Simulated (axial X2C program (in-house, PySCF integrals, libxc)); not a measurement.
**NbB⁻: relativistic diatomic calculation**

- system: NbB⁻, single determinant with Ω = 5/2.
- method: PBE, two-component X2C with atomic mean-field Coulomb and Gaunt terms, Nb dyall-acv3z, B dyall-av3z (cores contracted) (axial X2C program (in-house, PySCF integrals, libxc))

## Summary

| quantity | value |
| --- | --- |
| outcome | converged; a filled level lies above zero |
| hardware | 1 thread of Arm Neoverse V1, 24 GiB of memory available, shared host |
| wall time | 6.4 s |

## Remarks

The highest filled level (PBE, up to 1.31 eV) lies above zero. That is common for anions, where the functional's self-interaction leaves the outer electrons unbound; only the finite basis holds them, so such levels depend on it. To bear in mind: curve is not smooth near the minimum; at some distances an empty level lies below a filled one, since the occupations are held fixed.

## Input file
```
{"zs": [41, 5], "q": -1, "bas": ["dyall-acv3z", "dyall-av3z"], "levels": ["PBE0", "HF", "PBE"], "cc": true, "r0": 2.32, "thr": -1.0, "nmax": 90, "npts": 10, "nst": 2, "ntry": 6}
```

The line is the task of a batch: nuclear charges, charge, bases, the levels to run, a first guess of the distance and further settings. This report covers PBE with spin-orbit coupling. The log is that of the reference distance 2.183 Å.

The run was one of a batch that the task file lists, launched with:
```bash
python <driver script> task.json out
```

## Log
```
two-component X2C + atomic mean field  PBE
basis functions 221  fitting functions 1071  grid points 5081
iter        total energy     max residual
   1      -3842.297534975     1.01e-01
   2      -3842.301754084     5.40e-03
   3      -3842.288143524     2.42e-02
   4      -3842.299939322     1.39e-02
   5      -3842.302965133     2.96e-03
   6      -3842.303271888     3.62e-03
   7      -3842.303628527     8.21e-04
   8      -3842.303703774     5.09e-04
   9      -3842.303720195     1.37e-04
  10      -3842.303722573     6.00e-05
  11      -3842.303722757     7.33e-06
  12      -3842.303722764     1.56e-06
  13      -3842.303722764     3.48e-07
converged
one-electron -5406.92971630  Coulomb 1640.22092543  exact exchange 0.00000000  xc functional -123.54438767  nuclear repulsion 49.69369136  atomic mean-field constant -1.74423558
```

## The points of the curve

| R (Å) | E (hartree) | dipole (D; origin at the first atom, positive when the second is positive) | highest filled (eV) | lowest empty (eV) |
| --- | --- | --- | --- | --- |
| 1.899 | −3842.290854 | −4.73 | 1.31 | 1.21 |
| 1.986 | −3842.289520 | −4.98 | 1.20 | 1.10 |
| 2.052 | −3842.302442 | −3.85 | 0.94 | 1.31 |
| 2.118 | −3842.304059 | −3.77 | 0.91 | 1.37 |
| 2.183 | −3842.303723 | −3.76 | 0.87 | 1.40 |
| 2.259 | −3842.301416 | −3.82 | 0.84 | 1.41 |
| 2.336 | −3842.297576 | −3.93 | 0.82 | 1.42 |
| 2.434 | −3842.291107 | −4.11 | 0.81 | 1.43 |
| 2.554 | −3842.281820 | −4.35 | 0.80 | 1.43 |
| 2.729 | −3842.267355 | −4.70 | 0.79 | 1.44 |

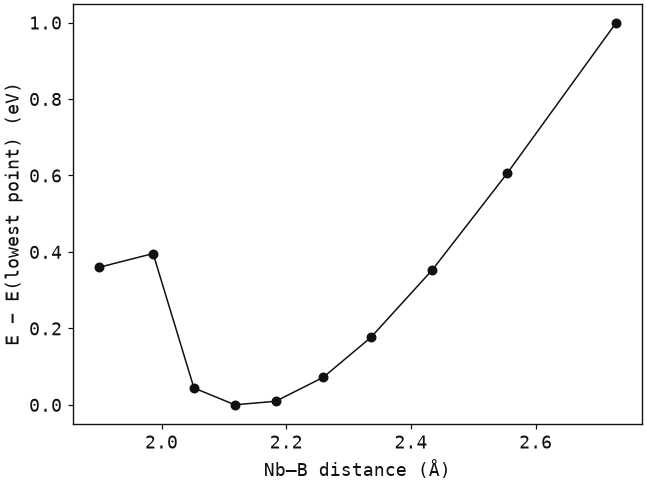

**Figure 1.** Energy at 10 bond lengths, for one set of occupations held fixed; the line joins the points. The lowest point is at 2.12 Å; the points are too few or too rough near it for spectroscopic constants. The lowest point lies 3.87 eV below Nb⁻ + B.

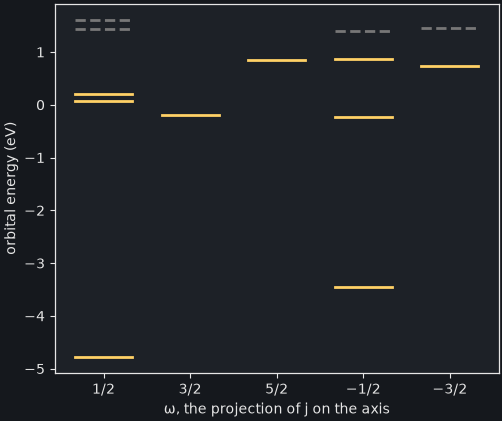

**Figure 2.** Orbital energies near the frontier at 2.18 Å, filled (solid) and empty (dashed). The highest filled spinor (−1/2; 43 % B p, 23 % Nb p) lies at 0.87 eV, the lowest empty one (−1/2; 57 % Nb p, 27 % Nb s) at 1.40 eV. A filled level above zero is held only by the finite basis .
